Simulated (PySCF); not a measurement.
**Si₂PH₆F: NMR shielding calculation**

System: Si₂PH₆F, SMILES F[SiH2][SiH2]P.
Method: GIAO KT2/pcSseg-1 NMR shielding, non-relativistic, gas phase (PySCF 2.14.0).

Some settings of this run were made unusual or wrong on purpose. The geometry comes from this level: GFN2-xTB. Figures and captions count atoms from 1; the log counts them from 0 in places.

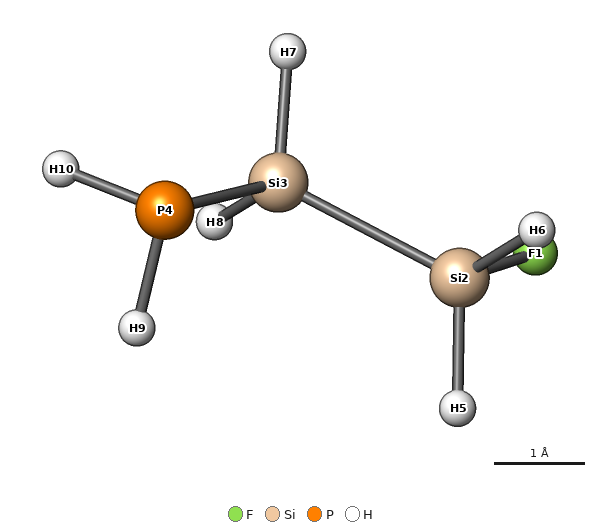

**Figure 1.** The structure (ball-and-stick view, seen at a tilt; atoms are numbered from 1 in the order of the input).

Outcome

| quantity | value |
| --- | --- |
| outcome | converged |
| total energy | −1032.864771 hartree |
| HOMO | −6.64 eV |
| LUMO | −1.96 eV |
| dipole moment | 1.46 D |
| isotropic shielding, F | 423.3 ppm |
| isotropic shielding, Si | 343.9 to 453.6 ppm |
| isotropic shielding, P | 642.8 ppm |
| isotropic shielding, H | 25.7 to 30.8 ppm |
| hardware | 1 CPU thread, shared host |
| wall time | 4.8 s |
| peak memory | 0.53 GiB |

Some settings of this run were drawn to be unusual or wrong; see grid = 0. It converged; results that depend on the unusual settings are not reference values.

Input file
```
{"job": {"kind": "nmr", "xc": "KT2", "basis": "pcSseg-1", "pop": false, "grid": 0, "scf": {"max_cycle": 55}}, "charge": 0, "multiplicity": 1}
F      2.841560     0.326393    -0.409503
Si     1.625052    -0.431130     0.332431
Si    -0.286564     0.693082    -0.319386
P     -2.054837    -0.274606     0.665992
H      1.771129    -1.810989    -0.124988
H      1.990395    -0.345201     1.742521
H     -0.342453     2.092046     0.132269
H     -0.469942     0.753923    -1.780799
H     -2.070145    -1.380611    -0.161736
H     -2.995312     0.381746    -0.099330
```

The first line tells a small driver script what to run in PySCF; the rest is the geometry in Å.

Launched with:
```bash
OMP_NUM_THREADS=1 python <driver script> task.json out
```

Output
```
final grid: 9680 points
cycle   1  E = -1032.7814519361  dE =  1.159e-01  |g| = 7.125e-01  |ddm| = 2.784e+00
cycle   2  E = -1032.4254154728  dE =  3.560e-01  |g| = 1.623e+00  |ddm| = 2.441e+00
cycle   3  E = -1032.8615351972  dE = -4.361e-01  |g| = 1.086e-01  |ddm| = 1.959e+00
cycle   4  E = -1032.8637837546  dE = -2.249e-03  |g| = 5.747e-02  |ddm| = 2.556e-01
cycle   5  E = -1032.8647195417  dE = -9.358e-04  |g| = 1.314e-02  |ddm| = 1.063e-01
cycle   6  E = -1032.8647657414  dE = -4.620e-05  |g| = 4.098e-03  |ddm| = 2.457e-02
cycle   7  E = -1032.8647704446  dE = -4.703e-06  |g| = 1.194e-03  |ddm| = 7.446e-03
cycle   8  E = -1032.8647708859  dE = -4.413e-07  |g| = 1.829e-04  |ddm| = 2.063e-03
cycle   9  E = -1032.8647708972  dE = -1.128e-08  |g| = 5.062e-05  |ddm| = 3.975e-04
cycle  10  E = -1032.8647708983  dE = -1.085e-09  |g| = 1.423e-05  |ddm| = 1.241e-04
cycle  11  E = -1032.8647708983  dE = -6.526e-11  |g| = 2.803e-06  |ddm| = 2.707e-05
converged SCF energy = -1032.8647708983

GIAO shielding tensors (ppm)
atom      isotropic    diamagn.    paramagn.     s11        s22        s33       span
  0 F      423.335     466.851     -43.516    355.306    449.977    464.722    109.416
  1 Si     343.883     879.281    -535.398    257.108    318.438    456.103    198.995
  2 Si     453.633     884.009    -430.376    425.692    454.964    480.241     54.549
  3 P      642.813     969.391    -326.577    582.811    613.909    731.720    148.909
  4 H       25.729      28.522      -2.793     22.134     25.531     29.523      7.389
  5 H       25.678      28.178      -2.500     22.188     25.328     29.519      7.331
  6 H       27.436      29.656      -2.219     24.170     25.485     32.655      8.485
  7 H       26.967      29.960      -2.993     22.919     25.203     32.780      9.861
  8 H       30.807      30.578       0.229     25.400     27.900     39.119     13.719
  9 H       30.486      29.706       0.781     25.184     27.134     39.141     13.957
```

Hardware used: one thread of AMD EPYC 9R14. The machine was shared with other jobs.
